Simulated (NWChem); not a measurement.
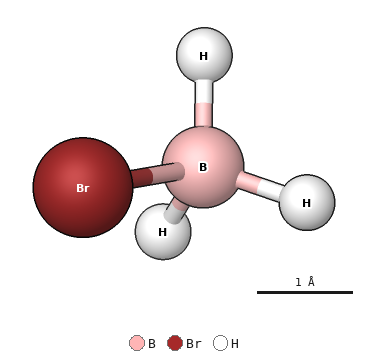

Figure 1. The structure as given in the input (ball-and-stick view, seen at a tilt). Bond lengths as drawn: B–Br 2.03 Å and B–H 1.21 Å.

**Single-point calculation, with input and output: BH3Br (charge −1) (part 1 of 2)**

System: BH3Br, charge −1, SMILES [H][B-]([H])([H])Br.
Method: CCSD[T]/6-31G*/SBKJC-VDZ, RHF, core potentials SBKJC-VDZ (NWChem 7.3.0).

The geometry comes from this level: GFN2-xTB.

The input:
```
start test
title "BBrH3 energy"
memory 2200 mb
charge -1

geometry units atomic noautosym nocenter noautoz
   B   -0.00462983   0.00323143  -0.34973161
   Br   0.02864825  -0.03751106   3.48250069
   H    2.17224018   0.01986102  -1.05784979
   H   -1.10690708   1.89690708  -1.01364909
   H   -1.08935152  -1.88250737  -1.06128909
end

basis "ao basis" spherical bse
   B library 6-31G*
   Br library SBKJC-VDZ
   H library 6-31G*
end

ecp bse
   Br library SBKJC-VDZ
end

scf
   singlet
   rhf
   thresh 1e-05
   maxiter 60
end

tce
   scf
   ccsd[t]
   maxiter 100
end

task tce energy
```

Hardware: 1 thread of AMD EPYC (Zen 3), 24 GiB of memory available, shared host.

Run as:
```bash
nwchem test.nw > test.out
```

Log:
```
Northwest Computational Chemistry Package (NWChem) 7.3.0
             --------------------------------------------------------

           Job information
           ---------------

    nwchem branch   = 7.3.0
    use scalapack   = T
    input           = test.nw
    prefix          = test.
    data base       = ./test.db
    status          = startup
    nproc           =        1

           Memory information
           ------------------

    heap     =     72089596 doubles =      550.0 Mbytes
    stack    =     72089601 doubles =      550.0 Mbytes
    global   =    144179200 doubles =     1100.0 Mbytes (distinct from heap & stack)
    total    =    288358397 doubles =     2200.0 Mbytes
    verify   = yes
    hardfail = no

           Directory information
           ---------------------

  0 permanent = .
  0 scratch   = .

                                NWChem Input Module
                                -------------------

                                   BBrH3 energy
                                   ------------

                             Geometry "geometry" -> ""
                             -------------------------

 Output coordinates in a.u. (scale by  1.000000000 to convert to a.u.)

  No.       Tag          Charge          X              Y              Z
 ---- ---------------- ---------- -------------- -------------- --------------
    1 B                    5.0000    -0.00462983     0.00323143    -0.34973161
    2 Br                  35.0000     0.02864825    -0.03751106     3.48250069
    3 H                    1.0000     2.17224018     0.01986102    -1.05784979
    4 H                    1.0000    -1.10690708     1.89690708    -1.01364909
    5 H                    1.0000    -1.08935152    -1.88250737    -1.06128909

      Atomic Mass
      -----------

      B                 11.009310
      Br                79.916500
      H                  1.007825

 Effective nuclear repulsion energy (a.u.)      73.9020073874

            Nuclear Dipole moment (a.u.)
            ----------------------------
        X                 Y               Z
 ---------------- ---------------- ----------------
     0.9555211800    -1.2624692200   117.0060781300

            XYZ format geometry
            -------------------
     5
 geometry
 B                    -0.00245000     0.00171000    -0.18507001
 Br                    0.01516000    -0.01985000     1.84286013
 H                     1.14950008     0.01051000    -0.55979004
 H                    -0.58575004     1.00380007    -0.53640004
 H                    -0.57646004    -0.99618007    -0.56161004

 ==============================================================================
                                internuclear distances
 ------------------------------------------------------------------------------
       center one      |      center two      | atomic units |       a.u.
 ------------------------------------------------------------------------------
    2 Br               |   1 B                |     3.83259  |     3.83259
    3 H                |   1 B                |     2.28921  |     2.28921
    4 H                |   1 B                |     2.28950  |     2.28950
    5 H                |   1 B                |     2.28887  |     2.28887
 ------------------------------------------------------------------------------
                         number of included internuclear distances:          4
 ==============================================================================

 ==============================================================================
                                 internuclear angles
 ------------------------------------------------------------------------------
        center 1       |       center 2       |       center 3       |  degrees
 ------------------------------------------------------------------------------
    2 Br               |   1 B                |   3 H                |   107.52
    2 Br               |   1 B                |   4 H                |   107.63
    2 Br               |   1 B                |   5 H                |   107.83
    3 H                |   1 B                |   4 H                |   111.23
    3 H                |   1 B                |   5 H                |   111.13
    4 H                |   1 B                |   5 H                |   111.29
 ------------------------------------------------------------------------------
                            number of included internuclear angles:          6
 ==============================================================================

                      Basis "ao basis" -> "" (spherical)
                      -----
  [basis functions not shown]

 Summary of "ao basis" -> "" (spherical)
 ------------------------------------------------------------------------------
       Tag                 Description            Shells   Functions and Types
 ---------------- ------------------------------  ------  ---------------------
 B                           6-31G*                  6       14   3s2p1d
 Br                        SBKJC-VDZ                 4        8   2s2p
 H                           6-31G*                  2        2   2s

                 ECP       "ecp basis" -> "" (cartesian)
                -----
  [basis functions not shown]

                                 NWChem SCF Module
                                 -----------------

                                   BBrH3 energy

  ao basis        = "ao basis"
  functions       =    28
  atoms           =     5
  closed shells   =     8
  open shells     =     0
  charge          =  -1.00
  wavefunction    = RHF
  input vectors   = atomic
  output vectors  = ./test.movecs
  use symmetry    = F
  symmetry adapt  = F

 Summary of "ao basis" -> "ao basis" (spherical)
 ------------------------------------------------------------------------------
       Tag                 Description            Shells   Functions and Types
 ---------------- ------------------------------  ------  ---------------------
 B                           6-31G*                  6       14   3s2p1d
 Br                        SBKJC-VDZ                 4        8   2s2p
 H                           6-31G*                  2        2   2s

 Forming initial guess at       0.0s

      Superposition of Atomic Density Guess
      -------------------------------------

 Sum of atomic energies:         -41.36104562

 Renormalizing density from      15.00 to     16

      Non-variational initial energy
      ------------------------------

 Total energy =     -40.989606
 1-e energy   =    -103.051069
 2-e energy   =      41.403799
 HOMO         =      -0.041493
 LUMO         =       0.404104

 Starting SCF solution at       0.1s

 ----------------------------------------------
         Quadratically convergent ROHF

 Convergence threshold     :          1.000E-05
 Maximum no. of iterations :           60
 Final Fock-matrix accuracy:          1.000E-07
 ----------------------------------------------

              iter       energy          gnorm     gmax       time
             ----- ------------------- --------- --------- --------
                 1      -39.5686847126  6.68D-01  2.22D-01      0.2
                 2      -39.6088773909  1.97D-01  8.18D-02      0.2
                 3      -39.6124534683  4.71D-03  2.15D-03      0.4
                 4      -39.6124562315  7.72D-06  4.46D-06      0.6

       Final RHF  results
       ------------------

         Total SCF energy =    -39.612456231487
      One-electron energy =   -101.126248154982
      Two-electron energy =     40.856126533296
 Nuclear repulsion energy =     20.657665390199

        Time for solution =      0.5s

             Final eigenvalues
             -----------------

              1
    1   -7.3512
    2   -0.7967
    3   -0.4721
    4   -0.2653
    5   -0.2651
    6   -0.2263
    7   -0.1652
    8   -0.1651
    9    0.4105
   10    0.5154
   11    0.5156
   12    0.5260
   13    0.6193
   14    0.6193
   15    0.6397
   16    0.8331
   17    0.8331
   18    0.8731

                       ROHF Final Molecular Orbital Analysis
                       -------------------------------------

 Vector    2  Occ=2.000000D+00  E=-7.966907D-01
              MO Center=  1.4D-02, -1.8D-02,  1.7D+00, r^2= 1.1D+00
   Bfn.  Coefficient  Atom+Function         Bfn.  Coefficient  Atom+Function
  ----- ------------  ---------------      ----- ------------  ---------------
    15      0.826380  2 Br s

 Vector    3  Occ=2.000000D+00  E=-4.720806D-01
              MO Center= -6.7D-04,  4.7D-04, -8.0D-02, r^2= 2.2D+00
   Bfn.  Coefficient  Atom+Function         Bfn.  Coefficient  Atom+Function
  ----- ------------  ---------------      ----- ------------  ---------------
     2      0.285074  1 B  s                  6      0.248567  1 B  s
    15     -0.212132  2 Br s                 18     -0.196553  2 Br pz
     1     -0.179353  1 B  s

 Vector    4  Occ=2.000000D+00  E=-2.652940D-01
              MO Center= -1.9D-01,  1.7D-01,  1.5D-01, r^2= 2.5D+00
   Bfn.  Coefficient  Atom+Function         Bfn.  Coefficient  Atom+Function
  ----- ------------  ---------------      ----- ------------  ---------------
    17      0.319619  2 Br py                 4      0.295796  1 B  py
    26      0.275971  4 H  s                 25      0.219188  4 H  s
    28     -0.174561  5 H  s

 Vector    5  Occ=2.000000D+00  E=-2.650911D-01
              MO Center=  1.9D-01, -1.8D-01,  1.4D-01, r^2= 2.5D+00
   Bfn.  Coefficient  Atom+Function         Bfn.  Coefficient  Atom+Function
  ----- ------------  ---------------      ----- ------------  ---------------
    16      0.320569  2 Br px                 3      0.295546  1 B  px
    24      0.259342  3 H  s                 28     -0.218838  5 H  s
    23      0.206022  3 H  s                 27     -0.173576  5 H  s

 Vector    6  Occ=2.000000D+00  E=-2.262538D-01
              MO Center=  1.1D-02, -1.3D-02,  1.3D+00, r^2= 2.6D+00
   Bfn.  Coefficient  Atom+Function         Bfn.  Coefficient  Atom+Function
  ----- ------------  ---------------      ----- ------------  ---------------
    18      0.652702  2 Br pz                 5     -0.240321  1 B  pz
    22      0.199497  2 Br pz
```

Run time: the NWChem run behind this (5 atoms in its input) took 2.5 s (wall time) on one thread of AMD EPYC 7B13 (Zen 3). The machine was shared with other jobs.
